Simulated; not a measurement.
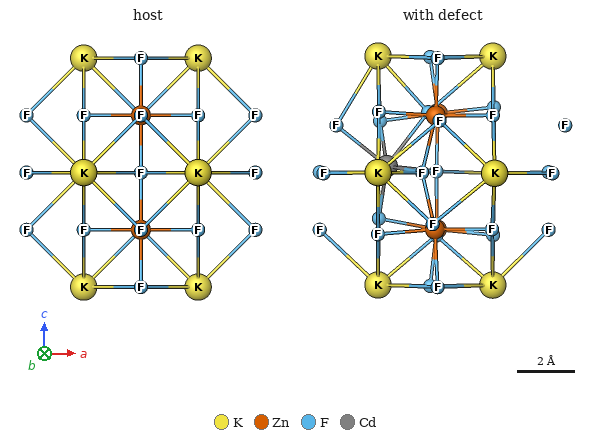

Left: perfect KZnF$_{3}$. Right: the same region with a pair of point defects, after relaxing the atoms in a supercell of 40 sites. Style: ball-and-stick. Shown: the atoms within 4.6 Å of one point, along the b axis.

Theory: DFT, PBEsol, PAW, plane waves. (plane-wave cutoff 420 eV; k-point mesh 1 × 1 × 1; mesh shifted by (0.25, 0.25, 0.25); no spin polarisation) Fermi-Dirac smearing of 0.01 eV. The axes drawn are those of the host's conventional cell.

Q: What kind of defect was made?

A: Two potassium atoms are replaced by cadmium, the two sites 4.1 Å apart.

The charge state of the cell is 0.

Q: What does the relaxation do around it?

A: One site: in the host the K atom has 12 F at 2.87 Å; the Cd atom ends with 12 F at 2.78 to 3.19 Å. The other site: in the host the K atom has 12 F at 2.87 Å; the Cd atom ends with 6 F at 2.31 to 2.44 Å. Of the host's atoms, a fluorine atom moves furthest from its site, by 0.63 Å. The Cd atom itself moves about 0.08 Å from where it was put, the exact value depending on how a shift of the host is counted. The Cd atom itself moves about 0.48 Å from where it was put, the exact value depending on how a shift of the host is counted.

Limits of the set-up: the periodic images lie only 8.1 Å apart, so the values are limited by the cell's size.

Run time: the PBEsol relaxation behind this (40 atoms in its input) took 85 s of wall time on 7 threads of Arm Neoverse V2. The command was `dft run in.yaml --threads 7 --pin off --max-ram 13300MiB --runs-dir r --events-out ev --progress --plain`. The machine was shared, so the time is rough. The program was a development build.
